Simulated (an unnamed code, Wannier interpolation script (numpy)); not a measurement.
# 1T TiSSe monolayer: spin Hall conductivity from Wannier functions

Wanted: a Wannier model of 1T TiSSe monolayer with spin–orbit coupling and its spin Hall conductivity.

Program: the unnamed code. Level of theory: PBE, plane waves, spinors with spin–orbit coupling; Wannier interpolation. Results are calculated unless marked as measured.

## Step 1: The starting structure

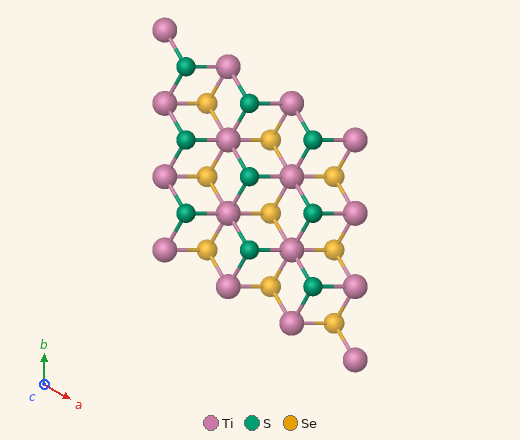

The cell as given, from above (titanium pink, sulfur teal, selenium orange). 3×3×1 cells are drawn. Some periodic images of atoms are drawn too.

The cell holds 3 atoms: 1 Ti, 1 S and 1 Se. Cell: a = 3.739 Å, b = 3.739 Å, c = 16.140 Å, α = 90.0°, β = 90.0°, γ = 120.0°. own sheet built from covalent radii, 13 A of vacuum; start for a relaxation. Vacuum lies along c.

 

## Step 2: Coarse relaxation

The built sheet is only a guess, so atoms and in-plane cell are relaxed first, cheaply: no spin–orbit coupling and a coarse mesh. The height of the cell is held.

File input.yaml:

```yaml
crystal:
  lattice:
    - [3.7387, 0.0, 0.0]
    - [-1.86935, 3.237809, 0.0]
    - [0.0, 0.0, 16.14]
  atoms:
    - { symbol: Ti, position: [0.0, 0.0, 0.505167] }
    - { symbol: S, position: [0.33333333, 0.66666667, 0.59463374] }
    - { symbol: Se, position: [0.66666667, 0.33333333, 0.40019926] }
kpoints:
  mp_grid: { grid: [5, 5, 1] }
scf:
  occupations: { method: fermi_dirac, width: 0.05 }
  max_iter: 100
hamiltonian:
  xc: pbe
relax:
  adjacent_minimum: "off"
  f_tol: 0.05
  max_steps: 40
  cell: { fix: [c, alpha, beta] }
```

Command:

```console
dft run input.yaml --threads 4 --pin off --max-ram 10240MiB --backend cpu --events-out ev --progress --plain --runs-dir out
```

Numbers of over 12 decimals in the logs are rounded to 6 here.

Log:

```text
Engine: dft, aarch64-unknown-linux-gnu
Pseudopotentials: kind: paw
Pseudopotential: Ti, paw, valence charge 12, recommended cutoff 420 eV (normal), Ti.paw
Pseudopotential: S, paw, valence charge 6, recommended cutoff 420 eV (normal), S.paw
Pseudopotential: Se, paw, valence charge 16, recommended cutoff 420 eV (normal), Se.paw
Functional definition: PBE
  parameter kappa = 0.804
[...]
F+E_penalty+E_count = -8874.43031296 eV   max|allowed force component| = 4.124e-3 eV/Å   (the final SCF, on the basis selected at the relaxed cell)
  cell:  # Å, volume = 167.1692 Å³
    - [3.458287, 0.0, 0]
    - [-1.729144, 2.994965, 0]
    - [0, 0, 16.14]
  atoms:
    - { symbol: Ti, position: [4.623513377546398e-19, 0, 0.506002] }
    - { symbol: S, position: [0.333333, 0.666667, 0.589747] }
    - { symbol: Se, position: [0.666667, 0.333333, 0.404250] }
[key lines of the parts left out:]
SCF converged after 7 iterations
Free energy (F): -8874.430313 eV
Fermi energy:    -0.183009 eV
P = ⅓ Tr σ = 0.0036 GPa (0.036 kbar)
```

Elapsed: 4.5 s, on 4 threads of Arm Neoverse V2, shared host; peak memory 0.45 GiB.

Step by step:

```csv
step,energy less that of the first step (eV),largest force component (eV/Å),pressure (GPa),volume (Å³)
1,0.0000,1.7171,-4.45,195.38
2,-0.4644,0.4311,-0.81,186.36
3,-0.5966,0.2507,-0.18,172.23
4,-0.6032,0.2605,0.08,163.79
5,-0.6133,0.0314,-0.02,167.58
6,-0.6134,0.0040,0.00,167.17
7*,-0.6126,0.0041,0.00,167.17
```

Relaxation steps marked * repeat the geometry before them on a plane-wave basis chosen anew for their cell, so energy and pressure can jump there.

Forces are held to the 6 operations that the run works with; a distortion that breaks them can't arise in this run.

```csv
cell as run,before,after,change
a (Å),3.739,3.458,-7.5 %
b (Å),3.739,3.458,-7.5 %
```

The atoms that moved most (Å, along periodic axes as changes of fractional coordinates times the final cell, across vacuum about the mean position):

```csv
atom,dx,dy,dz,length
S2,0.000,0.000,-0.079,0.079
Se3,0.000,0.000,0.065,0.065
Ti1,0.000,0.000,0.013,0.013
```

Final coordinates:

```xyz
3
Lattice="3.4583 0.0000 0.0000 -1.7291 2.9950 0.0000 0.0000 0.0000 16.1400" Properties=species:S:1:pos:R:3
Ti    0.0000    0.0000    8.1669
S     0.0000    1.9966    9.5185
Se    1.7291    0.9983    6.5246
```

## Step 3: Relaxation

A finer mesh and a tighter force limit carry the relaxation on; a new start also renews the basis for the changed cell.

File input.yaml:

```yaml
crystal:
  lattice:
    - [3.458287327, 0.0, 0.0]
    - [-1.7291436635, 2.9949646787, 0.0]
    - [0.0, 0.0, 16.14]
  atoms:
    - { symbol: Ti, position: [0.0, 0.0, 0.5060024291] }
    - { symbol: S, position: [0.3333333333, 0.6666666667, 0.5897471121] }
    - { symbol: Se, position: [0.6666666667, 0.3333333333, 0.4042504588] }
kpoints:
  mp_grid: { grid: [8, 8, 1] }
scf:
  occupations: { method: fermi_dirac, width: 0.05 }
  max_iter: 100
hamiltonian:
  xc: pbe
relax:
  adjacent_minimum: "off"
  f_tol: 0.01
  max_steps: 60
  cell: { fix: [c, alpha, beta] }
```

Log:

```text
[...]
Crystal: 3 atoms, lattice volume = 167.169 Å³
Basis set: ecut = 420 eV, 3239 PW (Γ), exchange–correlation on 48×48×216 points (8 copies of the dense FFT grid, shifted against one another)
Bands: 21, of which v1, the nominal top of the filled ones, is band 17 counted from 1 (16 counted from 0)
Symmetry: 6 space group operations
[...]
k-points: 10 of 64 (time reversal used)
[...]
0.000000      -0.000000       0.016239
  P = ⅓ Tr σ = 0.0186 GPa (0.186 kbar)
--- Relaxed structure (3 steps of the walk, 3 accepted, 1 SCFs on fresh bases) ---
[...]
cell:  # Å, volume = 168.3697 Å³
    - [3.470682, 9.174259571388844e-19, 0]
    - [-1.735341, 3.005699, 0]
    - [0, 0, 16.14]
  atoms:
    - { symbol: Ti, position: [0, 0, 0.505926] }
    - { symbol: S, position: [0.333333, 0.666667, 0.589041] }
    - { symbol: Se, position: [0.666667, 0.333333, 0.405032] }
[key lines of the parts left out:]
SCF converged after 7 iterations
Free energy (F): -8874.468689 eV
Fermi energy:    -0.248890 eV
```

The job ended after 3.3 s (4 threads; peak memory 0.43 GiB).

Relaxation path:

```csv
step,energy less that of the first step (eV),largest force component (eV/Å),pressure (GPa),volume (Å³)
1,0.0000,0.0903,0.01,167.17
2,-0.0003,0.1198,0.10,169.09
3,-0.0014,0.0093,0.02,168.37
4*,-0.0014,0.0093,0.02,168.37
```

Relaxation steps marked * repeat the geometry before them on a plane-wave basis chosen anew for their cell, so energy and pressure can jump there.

The run keeps the 6 symmetry operations that it works with, so distortions that break them were not tested.

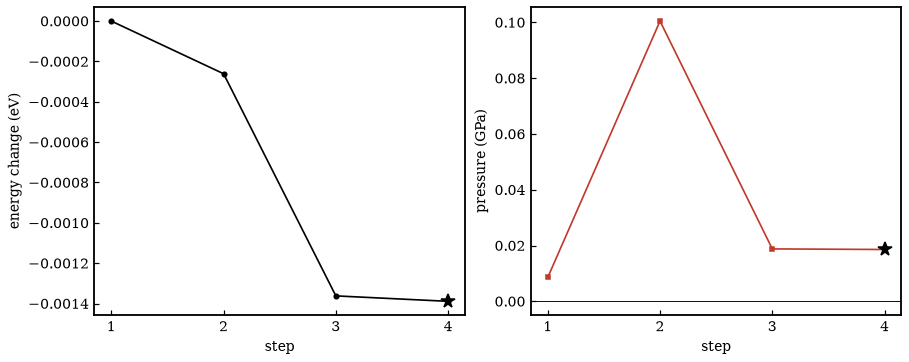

Energy and pressure along the relaxation. Stars mark steps on a basis chosen anew.

```csv
cell as run,before,after,change
a (Å),3.458,3.471,+0.4 %
b (Å),3.458,3.471,+0.4 %
```

The atoms that moved most (Å, along periodic axes as changes of fractional coordinates times the final cell, across vacuum about the mean position):

```csv
atom,dx,dy,dz,length
Se3,0.000,0.000,0.013,0.013
S2,0.000,0.000,-0.011,0.011
```

Final coordinates:

```cif
data_structure
_symmetry_space_group_name_H-M 'P 1'
_symmetry_Int_Tables_number 1
_cell_length_a 3.4707
_cell_length_b 3.4707
_cell_length_c 16.1400
_cell_angle_alpha 90.000
_cell_angle_beta 90.000
_cell_angle_gamma 120.000
_cell_volume 168.37
loop_
_atom_site_label
_atom_site_type_symbol
_atom_site_fract_x
_atom_site_fract_y
_atom_site_fract_z
_atom_site_occupancy
Ti1 Ti 0.00000 0.00000 0.50593 1
S2 S 0.33333 0.66667 0.58904 1
Se3 Se 0.66667 0.33333 0.40503 1
```

The relaxations use PAW potentials, the runs below norm-conserving ones.

## Step 4: SCF on spinors

Without spin–orbit coupling the spin Hall conductivity of a non-magnetic crystal vanishes, so the run uses two-component states. It also sets the energy scale for the windows of the Wannier step. A path through the zone is solved too, as a test for the model.

File input.yaml:

```yaml
crystal:
  lattice:
    - [3.4706824846, 0.0, 0.0]
    - [-1.7353412423, 3.0056992001, 0.0]
    - [0.0, 0.0, 16.14]
  atoms:
    - { symbol: Ti, position: [0.0, 0.0, 0.5059263598] }
    - { symbol: S, position: [0.3333333333, 0.6666666667, 0.589041471] }
    - { symbol: Se, position: [0.6666666667, 0.3333333333, 0.4050321691] }
kpoints:
  mp_grid: { grid: [7, 7, 1] }
  band_path:
    path:
      - [0.0, 0.0, 0.0]
      - [0.5, 0.0, 0.0]
      - [0.3333333333, 0.3333333333, 0.0]
      - [0.0, 0.0, 0.0]
    npoints: 15
scf:
  occupations: { method: fermi_dirac, width: 0.05 }
  n_extra_bands: 14
  max_iter: 120
hamiltonian:
  xc: pbe
  pseudopotentials: { kind: nc_fr }
magnetization:
  noncollinear: true
  spin_orbit: true
basis:
  ecutwfc: 940.0
output:
  write_bands: true
  eigenvalues: true
checkpoint:
  write: ck
```

Log:

```text
Warning: basis.ecutwfc = 940 eV is below the records' recommended 1170.089609 eV, and the density's cutoff is lower with it unless basis.ecutrho_ratio is high enough to keep the records' density cutoff: compare with a run at a higher cutoff
[...]
non-collinear run that drives no moment, with spin-orbit: no starting moment large enough to seed its density (crystal.atoms[].spin), no starting occupations that ask for one, no magnetisation constraint and no magnetic field, so the semilocal B_xc is pinned to zero
Crystal: 3 atoms, lattice volume = 168.370 Å³
Basis set: ecut = 940 eV, 10971 PW (Γ)
Bands: 48, of which v1, the nominal top of the filled ones, is band 34 counted from 1 (33 counted from 0)
Symmetry: 6 space group operations + 6 with time reversal
[...]
k-points: 8 of 49 (time reversal used)
Projection manifold: j_resolved (fully-relativistic pseudo-atomic orbitals)
[...]
SCF iter   1: F=—  HF=-5217.882306 eV  |F-HF|=—  |Δ(HF+E_count)|=         —  Δρ=3.77e-2  dr2=2.88e0  dr2_m=0.00e0 (ungated)  ethr=3.10e-3  |M|=0.00e0 ∫|m|=0.00e0 μB  |m|>n=0.0e0 m-floor=0.0e0 τ_xc=0.0e0  β_m=1.00  ⟨swp⟩=11.9  Hψ=2405  notcnv=0  defer=13
[...]
spin=Noncollinear: LDOS preconditioning applied to the charge; magnetization (m_x, m_y, m_z) channels mix plain (no charge-response kernel on spin).
SCF iter   2: F=—  HF=-5217.662248 eV  |F-HF|=—  |Δ(HF+E_count)|=   2.20e-1  Δρ=3.28e-2  dr2=2.62e0  dr2_m=0.00e0 (ungated)  ethr=3.10e-3  |M|=0.00e0 ∫|m|=0.00e0 μB  |m|>n=0.0e0 m-floor=0.0e0 τ_xc=0.0e0  β_m=0.79  ⟨swp⟩=4.2  Hψ=1040  notcnv=0  defer=30
[...]
SCF iter   9: F=-5217.214232 eV  HF=-5217.214232 eV  |F-HF|=1.22e-10  |Δ(HF+E_count)|=   5.13e-7  Δρ=4.03e-6  dr2=1.67e-8  dr2_m=0.00e0 (ungated)  ethr=2.94e-10  |M|=0.00e0 ∫|m|=0.00e0 μB  |m|>n=0.0e0 m-floor=0.0e0 τ_xc=0.0e0  ⟨swp⟩=16.0  Hψ=1863  notcnv=0
SCF 1 converged in 9 iterations: F = -5217.214232 eV  dr2 = 1.67e-8
NSCF: frozen V_eff on 46 k-points
SCF converged after 9 iterations
Magnetization: |M| = 0.0000 μB,  M = (+0.0000, +0.0000, +0.0000) μB
Absolute magnetization: 0.0000 μB (∫|m|)
  site 0: m = (+0.0000, +0.0000, +0.0000) μB, |m| = 0.0000 μB  (R = 0.99 Å)
  site 1: m = (+0.0000, +0.0000, +0.0000) μB, |m| = 0.0000 μB  (R = 0.99 Å)
  site 2: m = (+0.0000, +0.0000, +0.0000) μB, |m| = 0.0000 μB  (R = 1.07 Å)
Free energy (F): -5217.214232 eV
[...]
Internal energy: -5217.205723 eV  (E = F + TS)
E sigma→0 (E₀):  -5217.209978 eV
Entropy (-TS):   -0.008509 eV (-2.836 meV/atom)
Fermi energy:    -0.154759 eV
[...]
--- Band table (eV; the first three rows and the last of 8) ---
  k-point 0: bands = [... 30 lower, 0.0529, 0.0529, 0.2445, 0.2445, 0.2522, 0.2522, 0.2880, 0.2880, ... 10 higher]
  k-point 1: bands = [... 30 lower, -1.3526, -1.1694, -0.6573, -0.6452, 0.3772, 0.3773, 0.9938, 0.9994, ... 10 higher]
  k-point 2: bands = [... 30 lower, -1.5622, -1.4460, -1.1857, -1.1626, 0.0759, 0.0853, 1.2637, 1.2705, ... 10 higher]
  k-point 7: bands = [... 30 lower, -2.6927, -2.6581, -2.3548, -2.2838, 0.8343, 0.8524, 1.1799, 1.1880, ... 10 higher]
```

Run time: 39 s. Hardware: 4 threads; peak memory 2 GiB.

Numbers from this step:

* Fermi energy: -0.1548 eV

The run, held to time reversal, converged; its Fermi energy lies at -0.15 eV on this program's zero.

The cutoff lies under the one recommended for these potentials, to save time; total energies need not be converged at it.

## Step 5: Topological invariants

The run restarts from the converged density, follows the filled states over planes of the zone, and reads parities where the symmetry of the state allows it.

input.yaml, the sections that differ from step 4:

```yaml
kpoints:
  mp_grid: { grid: [7, 7, 1] }
checkpoint:
  read: ck
output:
  topological_invariants: true
# crystal, scf, hamiltonian, magnetization, basis: as in step 4
```

Log:

```text
[...]
Crystal: 3 atoms, lattice volume = 168.370 Å³
Basis set: ecut = 940 eV, 10971 PW (Γ)
Bands: 48, of which v1, the nominal top of the filled ones, is band 34 counted from 1 (33 counted from 0)
Symmetry: 6 space group operations + 6 with time reversal
[...]
k-points: 8 of 49 (time reversal used)
[...]
smallest direct gap kept (no minimum is searched for): 0.0077 eV, known to 4.9e-4 eV, at k = (0.0000, 0.0000, 0.0000) in reciprocal vectors
  plane       ν
  k3 = 0      –   in a cell that reaches it, or an image of one, bands 34 and 35 are not found separated: smallest gap kept 0.0077 eV, known to 4.9e-4 eV, at k = (0.0000, 0.0000, 0.0000) in reciprocal vectors
[key lines of the parts left out:]
Converged-ψ floor refinement (derivative, response, wavefunction or occupation consumer): ⟨swp⟩=9.1  Hψ=3184  notcnv=0
SCF converged after 3 iterations
Magnetization: |M| = 0.0000 μB,  M = (+0.0000, +0.0000, +0.0000) μB
Free energy (F): -5217.214232 eV
Fermi energy:    -0.154723 eV
```

Elapsed: 39 s, on 4 threads; peak memory 1.7 GiB.

Planes of the zone:

```csv
normal,place,result
b3,centre,bands touch or are unresolved
```

The lowest 34 bands and the next ones touch, or come too close for this mesh to tell, so no index of the whole zone is read.

## Step 6: Wannier functions

Hall sums need up to millions of k-points, far too many to solve directly. Wannier functions carry the Hamiltonian from a coarse mesh to any point. States in the frozen window are kept exactly on the mesh, and the wide outer window gives the s and p orbitals states to project on.

Trial orbitals: Ti 4s, Ti 3d, S 3s, S 3p, Se 4s and Se 4p (28 spinor functions). The windows are counted from the Fermi energy of the run before: outer to 12.1 eV above it, frozen to 3.0 eV.

input.yaml: that of step 5 with these lines changed.

```diff
@@ -25,3 +25,14 @@
   read: ck
+  post_process_only: true
 output:
-  topological_invariants: true
+  wannier:
+    kmesh: [5, 5, 1]
+    projections:
+      - { species: Ti, l: s, shell: 4 }
+      - { species: Ti, l: d, shell: 3 }
+      - { species: S, l: s, shell: 3 }
+      - { species: S, l: p, shell: 3 }
+      - { species: Se, l: s, shell: 4 }
+      - { species: Se, l: p, shell: 4 }
+    seedname: w
+    disentanglement: { window: [-14.01, 11.93], frozen_window: [-14.01, 2.85] }
```

Log:

```text
[...]
Crystal: 3 atoms, lattice volume = 168.370 Å³
Basis set: ecut = 940 eV, 10971 PW (Γ)
Bands: 48, of which v1, the nominal top of the filled ones, is band 34 counted from 1 (33 counted from 0)
Symmetry: 6 space group operations + 6 with time reversal
[...]
k-points: 8 of 49 (time reversal used)
Projection manifold: j_resolved (fully-relativistic pseudo-atomic orbitals)
[...]
SCF 1: post-processed at a frozen density
[...]
WARN: eigensolver did not converge in 7 slots of this pass, the one above among them; of largest residual over every band (k=0): 4 band(s) unlocked (lowest unlocked band 44, counted from 0; max residual 8.04e-4 eV among the unlocked bands, 8.04e-4 eV over every band); of lowest unlocked band (k=0): band 44
the Wannier pass solved 7 of the 25 points of its mesh, and has the states at the others by symmetry: states obtained by the crystal's operations at points that were solved too leave a residual of 3.44e-13 eV (read by the count's bands and the next), within 6.67e-6 eV
[...]
post-processed at a frozen density (a non-self-consistent diagonalisation pass)
Frozen density: held to its close (this run's Kohn–Sham map moves it by 0.993 times the closing residual that it is held to, a close tighter than 2.5e-8 e/Å³ being held as that figure; up to 4 times is held)
Magnetization: |M| = 0.0000 μB,  M = (+0.0000, +0.0000, +0.0000) μB
Absolute magnetization: 0.0000 μB (∫|m|)
  site 0: m = (+0.0000, +0.0000, +0.0000) μB, |m| = 0.0000 μB  (R = 0.99 Å)
  site 1: m = (+0.0000, +0.0000, +0.0000) μB, |m| = 0.0000 μB  (R = 0.99 Å)
  site 2: m = (+0.0000, +0.0000, +0.0000) μB, |m| = 0.0000 μB  (R = 1.07 Å)
Free energy (F): -5217.214232 eV
[...]
Internal energy: -5217.205723 eV  (E = F + TS)
E sigma→0 (E₀):  -5217.209978 eV
Entropy (-TS):   -0.008509 eV (-2.836 meV/atom)
Fermi energy:    -0.154759 eV
[...]
--- Band table (eV; the first three rows and the last of 8) ---
  k-point 0: bands = [... 30 lower, 0.0529, 0.0529, 0.2445, 0.2445, 0.2522, 0.2522, 0.2880, 0.2880, ... 10 higher]
  k-point 1: bands = [... 30 lower, -1.3526, -1.1694, -0.6573, -0.6452, 0.3772, 0.3773, 0.9938, 0.9994, ... 10 higher]
  k-point 2: bands = [... 30 lower, -1.5622, -1.4460, -1.1857, -1.1626, 0.0759, 0.0853, 1.2637, 1.2705, ... 10 higher]
  k-point 7: bands = [... 30 lower, -2.6927, -2.6581, -2.3548, -2.2838, 0.8343, 0.8524, 1.1799, 1.1880, ... 10 higher]
```

Run time: 38 s. Hardware: 4 threads; peak memory 1.6 GiB; 2.5 min of CPU time.

The run warns that some states missed the solver's threshold; the test on the path below shows whether that reached the model.

The run wrote the overlaps, projections and energies for the next step.

(Part 1 of 2 ends here.)

[Logs and program files are shortened in this print: banners, set-up blocks, solver, clock and traceback lines can be left out without a mark of their own.]

[Logs are printed without paths, hosts, clocks, repeated set-up lines and the standing remarks that a program may print on its own settings, such as how far it seeks lower states.]

[Hosts, paths, dates, database ids (printed as entryN), source tags and the programs' standing remarks are cut or masked in the printed files.]

[Where a cell is said to come from a database of computed structures, the database is the Materials Project.]

[Lattice constants of own cells that a recipe calls measured were typed without a cited source.]
